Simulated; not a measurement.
# NaRh: what a guessed cell relaxes into

Where does this trial cell of NaRh go when cell and atoms are let free?

Computed with an electronic-structure code (DFT PBE, scalar-relativistic, plane waves, PAW, unless a step's input says otherwise).

## 1. Starting point

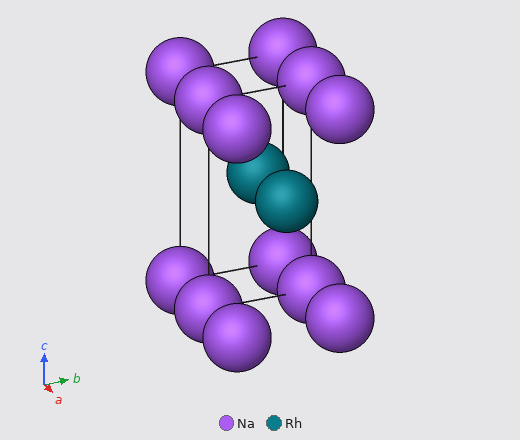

Start, viewed slightly off an axis; sodium purple, rhodium blue. 2×1×1 cells are drawn. Atoms on the faces are drawn again on the opposite ones.

Coordinates:

```cif
data_structure
_symmetry_space_group_name_H-M 'P 1'
_symmetry_Int_Tables_number 1
_cell_length_a 3.3767
_cell_length_b 3.3767
_cell_length_c 5.2221
_cell_angle_alpha 90.000
_cell_angle_beta 90.000
_cell_angle_gamma 120.000
_cell_volume 51.57
loop_
_atom_site_label
_atom_site_type_symbol
_atom_site_fract_x
_atom_site_fract_y
_atom_site_fract_z
_atom_site_occupancy
Na1 Na 0.00000 0.00000 0.00000 1
Rh1 Rh 0.33333 0.66667 0.50000 1
```

The cell is invented: close-packed layers stacked AB|A (P-6m2, No. 187). The dimensions are guesses.

## 2. A first look at the guess

input.yaml reads:

```yaml
crystal:
  lattice:
    - [3.376688, 0.0, 0.0]
    - [-1.688344, 2.92429759, 0.0]
    - [0.0, 0.0, 5.22210107]
  atoms:
    - { symbol: Na, position: [0.0, 0.0, 0.0] }
    - { symbol: Rh, position: [0.33333333, 0.66666667, 0.5] }
basis:
  ecutwfc: 420
kpoints:
  mp_grid: { grid: [6, 6, 4] }
hamiltonian:
  xc: pbe
scf:
  occupations: { method: gaussian, width: 0.1 }
  lower_state_search: "off"
output:
  forces: true
  stress: true
  eigenvalues: true
```

Command:

```console
$ dft run input.yaml --threads 1 --pin off --max-ram 2048MiB --backend cpu --events-out ev --progress --plain --runs-dir out
```

Standard output, shortened:

```text
Warning: RAYON_NUM_THREADS=1 ignored (pool sized by the plan → 1); use --threads N
[...]
Pseudopotentials: kind: paw
Pseudopotential: Na, paw, valence charge 9, recommended cutoff 420 eV (normal), Na.paw
Pseudopotential: Rh, paw, valence charge 17, recommended cutoff 420 eV (normal), Rh.paw
Functional definition: PBE
[...]
Crystal: 2 atoms, lattice volume = 51.565 Å³
Basis set: ecut = 420 eV, 1013 PW (Γ), exchange–correlation on 48×48×72 points (8 copies of the dense FFT grid, shifted against one another)
Bands: 17, of which v1, the nominal top of the filled ones, is band 13 counted from 1 (12 counted from 0)
Symmetry: 12 space group operations
Space group: P-6m2 (ITA 187), of the structure as read, at distance tolerance 3.7e-5 Å
k-points: 21 of 144 (time reversal used)
[...]
SCF iter   1: F=—  HF=-7887.446722 eV  |F-HF|=—  |Δ(HF+E_count)|=         —  Δρ=1.41e-2  dr2=2.62e-2  ethr=1.77e-3  ⟨swp⟩=5.0  Hψ=1518  notcnv=0
[...]
SCF iter   7: F=-7887.440706 eV  HF=-7887.440706 eV  |F-HF|=2.39e-8  |Δ(HF+E_count)|=   1.19e-7  Δρ=1.51e-5  dr2=4.05e-8  ethr=3.85e-10  ⟨swp⟩=4.2  Hψ=1171  notcnv=0
[...]
SCF converged after 7 iterations
Free energy (F): -7887.440706 eV
[...]
E sigma→0 (E₀):  -7887.426881 eV
Entropy (-TS):   -0.027650 eV (-13.825 meV/atom)
Fermi energy:    5.737650 eV
[...]
--- Forces (eV/Å), atoms counted from 1 ---
  atom   1  Na    -0.00000000    -0.00000000     0.00000000
  atom   2  Rh     0.00000000     0.00000000     0.00000000
[...]
--- Stress (GPa, compression-positive) ---
      -13.064443      -0.000000       0.000000
       -0.000000     -13.064443       0.000000
        0.000000       0.000000      -6.830204
  P = ⅓ Tr σ = -10.9864 GPa (-109.864 kbar)
--- Band table (eV; the first three rows and the last of 21) ---
  k-point 0: bands = ["-71.2198", "-45.9271", "-39.2309", "-39.2309", "-38.8633", "-17.8413", "-17.8413", "-17.7959", "2.2529", "4.3714", "4.9725", "4.9725", "5.7976", "5.7976", "7.9666", "10.0151", "19.0754"]
[...]
```

Run time: 2.3 s. Hardware: 1 thread of Intel Xeon Platinum 8375C at 2.90GHz (Ice Lake), shared host; peak memory 0.33 GiB.

The probe gives pressure -11.0 GPa, largest force 0.00 eV/Å, gap on this mesh none (metal). A cheap, loose relaxation comes first.

## 3. A loose first relaxation

input.yaml, as its differences from that of step 2:

```diff
@@ -21 +21,6 @@
   eigenvalues: true
+relax:
+  adjacent_minimum: "off"
+  f_tol: 0.04
+  max_steps: 70
+  cell: { stress_tol: 0.4 }
```

Command:

```console
$ dft run input.yaml --threads 1 --pin off --max-ram 2048MiB --backend cpu --events-out ev --progress --plain --runs-dir out
```

Standard output:

```text
Warning: RAYON_NUM_THREADS=1 ignored (pool sized by the plan → 1); use --threads N
Engine: dft, x86_64-unknown-linux-gnu
[... 4 set-up lines as earlier in the session ...]
  parameter kappa = 0.804
  parameter beta = 0.06672455060314922
  exchange = pbe_x(kappa = kappa, mu = beta*pi^2/3)
  correlation = pbe_c(beta = beta)
Crystal: 2 atoms, lattice volume = 51.565 Å³
Basis set: ecut = 420 eV, 1013 PW (Γ), exchange–correlation on 48×48×72 points (8 copies of the dense FFT grid, shifted against one another)
Bands: 17, of which v1, the nominal top of the filled ones, is band 13 counted from 1 (12 counted from 0)
[... 2 set-up lines as earlier in the session ...]
k-points: 21 of 144 (time reversal used)
Non-local potential: Na, projectors of the file, l = 0: 3, l = 1: 2, l = 2: 1
Non-local potential: Rh, projectors of the file, l = 0: 3, l = 1: 2, l = 2: 2, l = 3: 1
PAW form: soft (Blöchl's): semilocal exchange-correlation on the pseudo side does not see the compensation charge
PAW one-centre angular grid: Na, 110 points (default); XC on 64 Gauss nodes
PAW one-centre angular grid: Rh, 590 points (default); XC on 64 Gauss nodes
Initial density: superposition of atomic densities (neutral atoms: chi_scale 0, normalization atom), corrected by the library's trained network
Initial wavefunctions: pseudopotential atomic-orbital guess
Functional: x = pbe(κ = 0.804, μ = 0.2195149727645171), c = pbe(β = 0.06672455060314922)
SCF iter   1: F=—  HF=-7887.446722 eV  |F-HF|=—  |Δ(HF+E_count)|=         —  Δρ=1.41e-2  dr2=2.62e-2  ethr=1.77e-3  ⟨swp⟩=5.0  Hψ=1518  notcnv=0
preconditioner: auto → LDOS  [metal: Δε(μ)=0.044 eV  Ē_g=5.197 eV  σ=0.100 eV  W_gap=0.24  n_scr=10 (ndim 8)  ℏωp=16.4 eV  f_vac=0.016  D(μ)=4.33/eV (n_scr^D=42)  β→1.0]
SCF iter   2: F=—  HF=-7887.454092 eV  |F-HF|=—  |Δ(HF+E_count)|=   7.37e-3  Δρ=2.25e-2  dr2=7.68e-2  ethr=1.01e-4  ⟨swp⟩=2.2  Hψ=833  notcnv=0
SCF iter   3: F=—  HF=-7887.440951 eV  |F-HF|=—  |Δ(HF+E_count)|=   1.31e-2  Δρ=3.34e-3  dr2=1.70e-3  ethr=1.01e-4  ⟨swp⟩=2.3  Hψ=599  notcnv=0
SCF iter   4: F=—  HF=-7887.440706 eV  |F-HF|=—  |Δ(HF+E_count)|=   2.45e-4  Δρ=7.13e-4  dr2=8.08e-5  ethr=6.54e-6  ⟨swp⟩=1.0  Hψ=358  notcnv=0
SCF iter   5: F=—  HF=-7887.440706 eV  |F-HF|=—  |Δ(HF+E_count)|=   1.05e-8  Δρ=1.73e-4  dr2=7.18e-6  ethr=3.11e-7  ⟨swp⟩=1.2  Hψ=377  notcnv=0
SCF iter   6: F=—  HF=-7887.440706 eV  |F-HF|=—  |Δ(HF+E_count)|=   3.56e-7  Δρ=6.17e-5  dr2=6.62e-7  ethr=2.76e-8  ⟨swp⟩=2.1  Hψ=477  notcnv=0
SCF iter   7: F=-7887.440706 eV  HF=-7887.440706 eV  |F-HF|=2.37e-8  |Δ(HF+E_count)|=   1.19e-7  Δρ=1.51e-5  dr2=4.03e-8  ethr=3.85e-10  ⟨swp⟩=4.2  Hψ=1170  notcnv=0
SCF 1 converged in 7 iterations: F = -7887.440706 eV  dr2 = 4.03e-8
relax step   1: F+E_penalty+E_count = -7887.44070619 eV  Δ(F+E_penalty+E_count) = +0.000e0 eV  max|allowed force component| = 4.626e-18 eV/Å  Δτ_max = 0.0000 Å  P = -10.986 GPa  Ω = 51.565 Å³  (7 SCF iters, dr2 threshold 1.00e-7 eV, accepted)
Crystal: 2 atoms, lattice volume = 45.604 Å³
Basis set: ecut = 420 eV, 905 PW (Γ), exchange–correlation on 48×48×72 points (8 copies of the dense FFT grid, shifted against one another)
Initial density: handed on by an earlier stage of this run
Initial wavefunctions: those handed on with the density
iter 1 solved again at ethr=1.75e-3 eV; its pass at ethr=3.10e-3 eV (dr2=4.56e-1 eV) is discarded
SCF iter   1: F=—  HF=-7887.973710 eV  |F-HF|=—  |Δ(HF+E_count)|=         —  Δρ=2.48e-2  dr2=4.54e-1  ethr=1.75e-3  ⟨swp⟩=1.0  Hψ=2055  notcnv=0
preconditioner: auto → Kerker (q_TF=auto, 2.484 Å⁻¹)  [metal: Δε(μ)=0.063 eV  Ē_g=5.579 eV  σ=0.100 eV  W_gap=0.32  n_scr=10 (ndim 8)  ℏωp=17.4 eV  f_vac=0.001  D(μ)=2.72/eV (n_scr^D=22)]
SCF iter   2: F=—  HF=-7887.918950 eV  |F-HF|=—  |Δ(HF+E_count)|=   5.48e-2  Δρ=1.11e-2  dr2=1.22e-1  ethr=1.75e-3  ⟨swp⟩=1.7  Hψ=381  notcnv=0
SCF iter   3: F=—  HF=-7887.901921 eV  |F-HF|=—  |Δ(HF+E_count)|=   1.70e-2  Δρ=2.78e-3  dr2=7.28e-3  ethr=4.70e-4  ⟨swp⟩=1.8  Hψ=456  notcnv=0
SCF iter   4: F=—  HF=-7887.900258 eV  |F-HF|=—  |Δ(HF+E_count)|=   1.66e-3  Δρ=1.92e-3  dr2=2.91e-3  ethr=2.80e-5  ⟨swp⟩=2.3  Hψ=560  notcnv=0
SCF iter   5: F=—  HF=-7887.899753 eV  |F-HF|=—  |Δ(HF+E_count)|=   5.05e-4  Δρ=8.19e-4  dr2=2.48e-4  ethr=1.12e-5  ⟨swp⟩=1.6  Hψ=401  notcnv=0
SCF iter   6: F=—  HF=-7887.899688 eV  |F-HF|=—  |Δ(HF+E_count)|=   6.50e-5  Δρ=3.96e-4  dr2=8.46e-5  ethr=9.55e-7  ⟨swp⟩=2.0  Hψ=428  notcnv=0
SCF iter   7: F=—  HF=-7887.899668 eV  |F-HF|=—  |Δ(HF+E_count)|=   2.02e-5  Δρ=1.08e-4  dr2=5.61e-6  ethr=3.25e-7  ⟨swp⟩=2.0  Hψ=438  notcnv=0
SCF iter   8: F=-7887.899668 eV  HF=-7887.899668 eV  |F-HF|=1.09e-8  |Δ(HF+E_count)|=   2.27e-7  Δρ=1.75e-5  dr2=1.77e-7  ethr=7.69e-10  ⟨swp⟩=3.6  Hψ=1513  notcnv=0
the search or the solves at the SCF's close seem to have found levels that the self-consistency loop had missed (the run counts 1). By its estimate they hold under 1e-12 electrons; where the run keeps them, the occupations were computed again with them
SCF 2 converged in 8 iterations: F = -7887.899668 eV  dr2 = 1.77e-7
relax step   2: F+E_penalty+E_count = -7887.89966830 eV  Δ(F+E_penalty+E_count) = -4.590e-1 eV  max|allowed force component| = 7.517e-18 eV/Å  Δτ_max = 0.0000 Å  P = -11.230 GPa  Ω = 45.604 Å³  energy of the carried Pulay correction = +9.216e-4 eV  (8 SCF iters, dr2 threshold 2.00e-7 eV, accepted)
Crystal: 2 atoms, lattice volume = 40.452 Å³
Basis set: ecut = 420 eV, 785 PW (Γ), exchange–correlation on 48×48×72 points (8 copies of the dense FFT grid, shifted against one another)
iter 1 solved again at ethr=1.52e-3 eV; its pass at ethr=3.10e-3 eV (dr2=3.96e-1 eV) is discarded
SCF iter   1: F=—  HF=-7888.373462 eV  |F-HF|=—  |Δ(HF+E_count)|=         —  Δρ=2.38e-2  dr2=3.92e-1  ethr=1.52e-3  ⟨swp⟩=1.0  Hψ=2070  notcnv=0
preconditioner: auto → Kerker (q_TF=auto, 2.535 Å⁻¹)  [metal: Δε(μ)=0.005 eV  Ē_g=6.152 eV  σ=0.100 eV  W_gap=0.03  n_scr=10 (ndim 8)  ℏωp=18.5 eV  f_vac=0.000  D(μ)=2.27/eV (n_scr^D=22)]
SCF iter   2: F=—  HF=-7888.312779 eV  |F-HF|=—  |Δ(HF+E_count)|=   6.07e-2  Δρ=7.52e-3  dr2=1.49e-2  ethr=1.51e-3  ⟨swp⟩=2.2  Hψ=514  notcnv=0
SCF iter   3: F=—  HF=-7888.311018 eV  |F-HF|=—  |Δ(HF+E_count)|=   1.76e-3  Δρ=3.55e-3  dr2=7.44e-3  ethr=5.72e-5  ⟨swp⟩=1.2  Hψ=475  notcnv=0
SCF iter   4: F=—  HF=-7888.309695 eV  |F-HF|=—  |Δ(HF+E_count)|=   1.32e-3  Δρ=1.76e-3  dr2=2.53e-3  ethr=2.86e-5  ⟨swp⟩=1.0  Hψ=357  notcnv=0
SCF iter   5: F=—  HF=-7888.309029 eV  |F-HF|=—  |Δ(HF+E_count)|=   6.66e-4  Δρ=4.25e-4  dr2=2.60e-4  ethr=9.75e-6  ⟨swp⟩=1.1  Hψ=360  notcnv=0
SCF iter   6: F=—  HF=-7888.308953 eV  |F-HF|=—  |Δ(HF+E_count)|=   7.62e-5  Δρ=1.39e-4  dr2=7.86e-6  ethr=1.00e-6  ⟨swp⟩=1.8  Hψ=402  notcnv=0
SCF iter   7: F=—  HF=-7888.308929 eV  |F-HF|=—  |Δ(HF+E_count)|=   2.39e-5  Δρ=6.01e-5  dr2=1.12e-6  ethr=3.02e-8  ⟨swp⟩=2.0  Hψ=589  notcnv=0
SCF iter   8: F=-7888.308929 eV  HF=-7888.308929 eV  |F-HF|=6.04e-8  |Δ(HF+E_count)|=   2.73e-7  Δρ=1.74e-5  dr2=1.73e-7  ethr=7.69e-10  ⟨swp⟩=5.3  Hψ=1624  notcnv=0
SCF 3 converged in 8 iterations: F = -7888.308929 eV  dr2 = 1.73e-7
relax step   3: F+E_penalty+E_count = -7888.30892924 eV  Δ(F+E_penalty+E_count) = -4.093e-1 eV  max|allowed force component| = 1.793e-17 eV/Å  Δτ_max = 0.0000 Å  P = -10.017 GPa  Ω = 40.452 Å³  energy of the carried Pulay correction = +1.828e-3 eV  (8 SCF iters, dr2 threshold 2.00e-7 eV, accepted)
[... 13 lines left out ...]
relax step   4: F+E_penalty+E_count = -7888.61302751 eV  Δ(F+E_penalty+E_count) = -3.041e-1 eV  max|allowed force component| = 8.095e-18 eV/Å  Δτ_max = 0.0000 Å  P = -5.928 GPa  Ω = 35.886 Å³  energy of the carried Pulay correction = +2.732e-3 eV  (8 SCF iters, dr2 threshold 2.00e-7 eV, accepted)
[... 11 lines left out ...]
relax step   5: F+E_penalty+E_count = -7888.68759832 eV  Δ(F+E_penalty+E_count) = -7.457e-2 eV  max|allowed force component| = 6.650e-18 eV/Å  Δτ_max = 0.0000 Å  P = +2.887 GPa  Ω = 32.200 Å³  energy of the carried Pulay correction = +3.575e-3 eV  (6 SCF iters, dr2 threshold 2.00e-7 eV, accepted)
[... 12 lines left out ...]
relax step   6: F+E_penalty+E_count = -7888.70029368 eV  Δ(F+E_penalty+E_count) = -1.270e-2 eV  max|allowed force component| = 1.619e-17 eV/Å  Δτ_max = 0.0000 Å  P = -0.797 GPa  Ω = 33.356 Å³  energy of the carried Pulay correction = +3.297e-3 eV  (7 SCF iters, dr2 threshold 2.00e-7 eV, accepted)
[... 13 lines left out ...]
relax step   7: F+E_penalty+E_count = -7888.70140470 eV  Δ(F+E_penalty+E_count) = -1.111e-3 eV  max|allowed force component| = 9.830e-18 eV/Å  Δτ_max = 0.0000 Å  P = +0.045 GPa  Ω = 33.048 Å³  energy of the carried Pulay correction = +3.366e-3 eV  (6 SCF iters, dr2 threshold 2.00e-7 eV, accepted)
Basis set: ecut = 420 eV, 659 PW (Γ), exchange–correlation on 40×40×72 points (8 copies of the dense FFT grid, shifted against one another)
Initial wavefunctions: pseudopotential atomic-orbital guess (no wavefunctions were taken with the density)
iter 1 solved again at ethr=1.16e-7 eV; its pass at ethr=3.10e-3 eV (dr2=3.01e-5 eV) is discarded
SCF iter   1: F=—  HF=-7888.698458 eV  |F-HF|=—  |Δ(HF+E_count)|=         —  Δρ=7.06e-4  dr2=2.35e-5  ethr=1.16e-7  ⟨swp⟩=3.0  Hψ=2490  notcnv=0
preconditioner: auto → none  [insulator: Δε(μ)=0.147 eV  Ē_g=15.825 eV  σ=0.100 eV  W_gap=0.50  n_scr=4 (ndim 8)  ℏωp=25.8 eV  f_vac=0.000  D(μ)=2.01/eV (n_scr^D=22)  ε∞_Penn≈3.7]
SCF iter   2: F=—  HF=-7888.698473 eV  |F-HF|=—  |Δ(HF+E_count)|=   1.48e-5  Δρ=3.13e-4  dr2=4.03e-6  ethr=9.05e-8  ⟨swp⟩=2.1  Hψ=624  notcnv=0
SCF iter   3: F=—  HF=-7888.698474 eV  |F-HF|=—  |Δ(HF+E_count)|=   1.34e-6  Δρ=5.87e-5  dr2=1.94e-7  ethr=1.55e-8  ⟨swp⟩=2.0  Hψ=594  notcnv=0
SCF iter   4: F=—  HF=-7888.698473 eV  |F-HF|=—  |Δ(HF+E_count)|=   7.34e-7  Δρ=1.21e-5  dr2=8.93e-9  ethr=7.46e-10  ⟨swp⟩=2.0  Hψ=629  notcnv=0
iter 5 did not close the SCF: its close was put off for the readings that it lacked (scf_convergence_deferred on its scf_iter line)
SCF iter   5: F=-7888.698473 eV  HF=-7888.698473 eV  |F-HF|=8.37e-11  |Δ(HF+E_count)|=   1.70e-8  Δρ=1.54e-6  dr2=3.21e-10  ethr=3.44e-11  ⟨swp⟩=2.7  Hψ=562  notcnv=0
SCF iter   6: F=-7888.698473 eV  HF=-7888.698473 eV  |F-HF|=2.73e-12  |Δ(HF+E_count)|=  2.54e-10  Δρ=1.77e-7  dr2=3.71e-12  ethr=1.24e-12  ⟨swp⟩=1.6  Hψ=1127  notcnv=0
SCF 8 converged in 6 iterations: F = -7888.698473 eV  dr2 = 3.71e-12
relax step   8: F+E_penalty+E_count = -7888.69847312 eV  Δ(F+E_penalty+E_count) = +2.932e-3 eV  max|allowed force component| = 8.674e-18 eV/Å  Δτ_max = 0.0000 Å  P = +0.025 GPa  Ω = 33.048 Å³  stress off target by 8.43e-2 GPa  SCF on the basis re-selected at this cell (its energy is not comparable with the rows above)  (6 SCF iters)
basis re-selected at this cell: Δ(F+E_penalty+E_count) = +2.932e-3 eV, ΔP = -0.020 GPa vs the last step (what re-selecting the basis moved, of the pressure what is left beyond the Pulay correction that the steps carried, after the strain that the cell walked since its last selection, with what the two solves' SCF thresholds leave and, on support functions, any second-order correction that the steps lacked; it is no measure of the basis error at this ecutwfc). The dense FFT grid was sized anew with the basis: this SCF ran on 20×20×36 points, the steps before it on 24×24×36, so part of this shift can come from that change (see relax.cell in the input reference). This SCF's stress stands 8.43e-2 GPa from its target on what of the cell is left free (relax.cell.stress_tol is 4.00e-1 GPa) and its largest allowed force component is 8.67e-18 eV/Å (relax.f_tol is 4.00e-2 eV/Å): within both
SCF converged after 6 iterations
Free energy (F): -7888.698473 eV
Harris-Foulkes:  -7888.698473 eV  (|F-HF|=2.73e-12)
Internal energy: -7888.688418 eV  (E = F + TS)
E sigma→0 (E₀):  -7888.693445 eV
Entropy (-TS):   -0.010055 eV (-5.028 meV/atom)
Fermi energy:    11.720741 eV
--- Per-component energies (eV) ---
  E_band       = -395.418106
  E_kinetic    = 693.292773
  E_local      = -3302.613712  (includes V_loc(G=0)·N_el)
  E_nonlocal   = 471.829451
  E_hartree    = 1190.703069
  E_xc         = -260.324273
  E_vxc        = -327.830970  (∫ρ·V_xc dr)
  E_paw        = -3850.482857  (= ΣΔE_a)
  E_vpaw       = -311.502542  (= ΣTr[D̂ρ^β])
  E_aug_tail   = 0.000843  (compensation charges beyond the density's cutoff)
  E_ewald      = -2831.093711
  E_smearing   = -0.010055  (= −TS)
  E_closure    = -0.000000  (closes the sum)
  Σ components = -7888.698473   (vs F -7888.698473, Δ=0.00e0)
--- Forces (eV/Å), atoms counted from 1 ---
  atom   1  Na    -0.00000000     0.00000000     0.00000000
  atom   2  Rh     0.00000000    -0.00000000     0.00000000
  max |Σ_I F_I| component: 2.31e-18 eV/Å
--- Stress (GPa, compression-positive) ---
       -0.004132       0.000000       0.000000
        0.000000      -0.004132       0.000000
        0.000000       0.000000       0.084344
  P = ⅓ Tr σ = 0.0254 GPa (0.254 kbar)
--- Band table (eV; the first three rows and the last of 21) ---
  k-point 0: bands = ["-66.1627", "-40.6399", "-33.9690", "-33.9690", "-33.7266", "-12.4593", "-12.4071", "-12.4071", "6.1458", "8.3772", "9.8552", "9.8552", "11.8689", "11.8689", "12.5641", "15.8467", "28.5458"]
  k-point 1: bands = ["-66.1627", "-40.6400", "-33.9690", "-33.9690", "-33.7262", "-12.4629", "-12.4071", "-12.4071", "6.4108", "8.5148", "9.8545", "9.8545", "11.0538", "11.8664", "11.8664", "17.7565", "26.3163"]
  k-point 2: bands = ["-66.1627", "-40.6402", "-33.9690", "-33.9690", "-33.7258", "-12.4665", "-12.4071", "-12.4071", "6.7250", "9.0390", "9.5576", "9.8538", "9.8538", "11.8639", "11.8639", "19.7102", "24.1382"]
  k-point 20: bands = ["-66.1021", "-40.5720", "-34.2675", "-34.2667", "-33.6598", "-12.7076", "-12.7060", "-12.3686", "9.5909", "9.6096", "9.6220", "9.6222", "10.9534", "16.4809", "18.1390", "18.6663", "18.9800"]
--- Relaxed structure (7 steps of the walk, 7 accepted, 1 SCFs on fresh bases) ---
  F+E_penalty+E_count = -7888.69847312 eV   max|allowed force component| = 8.674e-18 eV/Å   (the final SCF, on the basis selected at the relaxed cell)
  cell:  # Å, volume = 33.0475 Å³
    - [2.760422469044708, 3.261461587215489e-33, 0.0]
    - [-1.380211234522354, 2.3905959833700803, 0.0]
    - [0.0, 0.0, 5.007919156713455]
  atoms:
    - { symbol: Na, position: [-1.8503717008154222e-17, -9.251858607474687e-18, 0.0] }
    - { symbol: Rh, position: [0.33333333333333337, 0.6666666666666667, 0.49999999999999994] }
```

Run time: 14 s. Hardware: 1 thread of Intel Xeon Platinum 8375C at 2.90GHz (Ice Lake), shared host; peak memory 0.37 GiB.

The steps of the relaxation:

| step | E - E(step 1) (eV/cell) | largest force component (eV/Å) | pressure (GPa) | volume (Å³) |
| --- | --- | --- | --- | --- |
| 1 | 0.0000 | 0.0000 | -10.99 | 51.57 |
| 2 | -0.4590 | 0.0000 | -11.23 | 45.60 |
| 3 | -0.8682 | 0.0000 | -10.02 | 40.45 |
| 4 | -1.1723 | 0.0000 | -5.93 | 35.89 |
| 5 | -1.2469 | 0.0000 | 2.89 | 32.20 |
| 6 | -1.2596 | 0.0000 | -0.80 | 33.36 |
| 7 | -1.2607 | 0.0000 | 0.05 | 33.05 |
| 8 | -1.2578 | 0.0000 | 0.03 | 33.05 |

Step 1 is the start. Step 8 repeats the geometry before it on a plane-wave basis chosen anew for that cell, so its energy need not be comparable with the rows above.

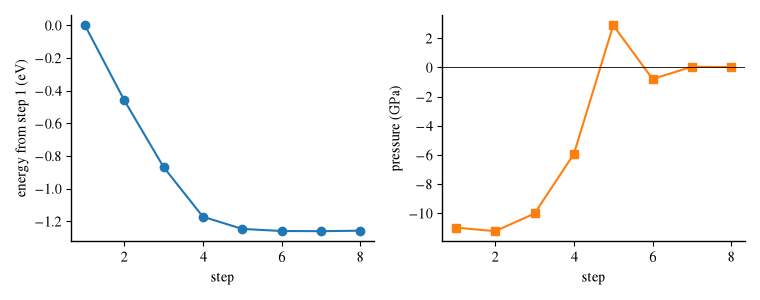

Energy and pressure along the relaxation.

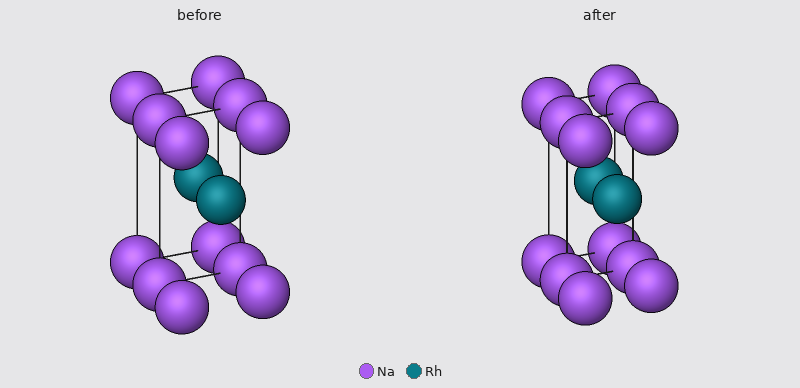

The structure before (left) and after (right) the relaxation, drawn at the same scale.

|  | before | after | change |
| --- | --- | --- | --- |
| a (Å) | 3.377 | 2.760 | -18.3 % |
| b (Å) | 3.377 | 2.760 | -18.3 % |
| c (Å) | 5.222 | 5.008 | -4.1 % |
| volume (Å³/atom) | 25.78 | 16.52 | -35.9 % |
| shortest distance (Å) | 3.259 | 2.760 | -15.3 % |
| space group (0.01 Å) | P-6m2 | P-6m2 | same |

Forces and stress were held to the start's 12 operations: a distortion of lower symmetry was not tested.

(Continued in part 2 of 2.)
